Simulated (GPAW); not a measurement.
# What passes: Ge chain with one bond drawn out by 0.6 Å

The transmission of a Ge chain with one bond drawn out by 0.6 Å, at zero bias (LDA in GPAW, DZP basis). The grey steps count the channels that the perfect lead has open at each energy, the most that could pass. The atoms stand where they were built, without relaxation. Both spins are treated alike.

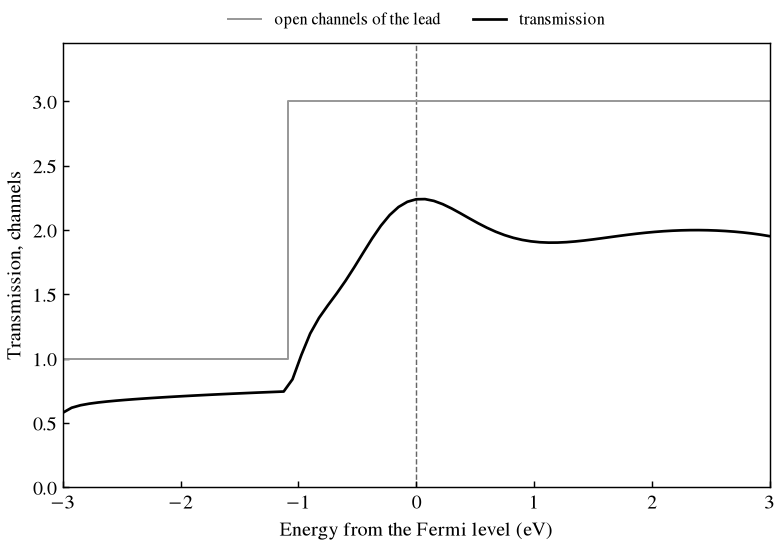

At the Fermi level the lead offers three channels for each spin, of which 2.24 get through. That makes a conductance of 2.24 G₀ (G₀ = 2e²/h). The leads are straight, evenly spaced chains, which a free chain of such atoms needn't be.

Values given without a source come from calculations.

Measured cost: 22 s on 1 thread of Intel Xeon 6975P-C (Granite Rapids), shared host (GPAW, transmission, LDA, LCAO, Ge, 10 atoms, k-mesh 1×1×3, basis dzp, transverse mesh 1×1).
